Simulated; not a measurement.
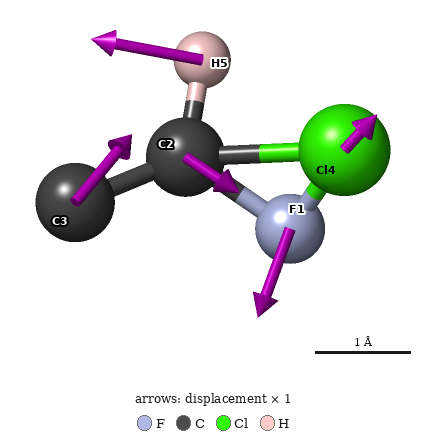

This is a relaxation of C$_{2}$HClF (multiplicity 2). The starting structure is drawn; purple arrows show the displacements, at their true length. The two geometries are superimposed by the best rigid fit.

A ball-and-stick model, seen at a tilt.



Method: UKS PBE-D4/def2-SVP. (force threshold 0.03 eV/Å; at most 250 steps)

**What happened in the run?**

The largest move after the best rigid fit is that of H5, 1.21 Å. By element the largest moves are H 1.21 Å, C 1.06 Å, F 1.00 Å, Cl 0.52 Å. Some distances before and after: F1–Cl4 1.162 → 2.567 Å, Cl4–H5 1.988 → 3.219 Å, C2–H5 1.087 → 2.273 Å, C3–H5 2.126 → 1.091 Å. New bonds form, among them: C3–H5 (2.13 → 1.09 Å). Bonds break, among them: C2–H5 (1.09 → 2.27 Å), F1–Cl4 (1.16 → 2.57 Å). Bond angles that change, for instance: F1–C2–Cl4 41.0° → 112.0°, C3–C2–Cl4 139.7° → 123.1°, F1–C2–C3 121.8° → 124.8°. The energy falls by 2177.8 kJ/mol in 42 accepted moves (45 points after the start). Largest force component: 52 eV/Å at the start, 0.0083 eV/Å at the end. The line search rejected the trial steps at points 10, 17, 39 of the run, counted from 0.

A run of the calculation behind this (5 atoms in its input) took 2 min on 2 threads of Intel Xeon Platinum 8259CL. Command: `dft run in.yaml --threads 2 --pin off --events-out ev --progress --plain --max-ram 4352MiB`. The host was shared, and the program was a development build.
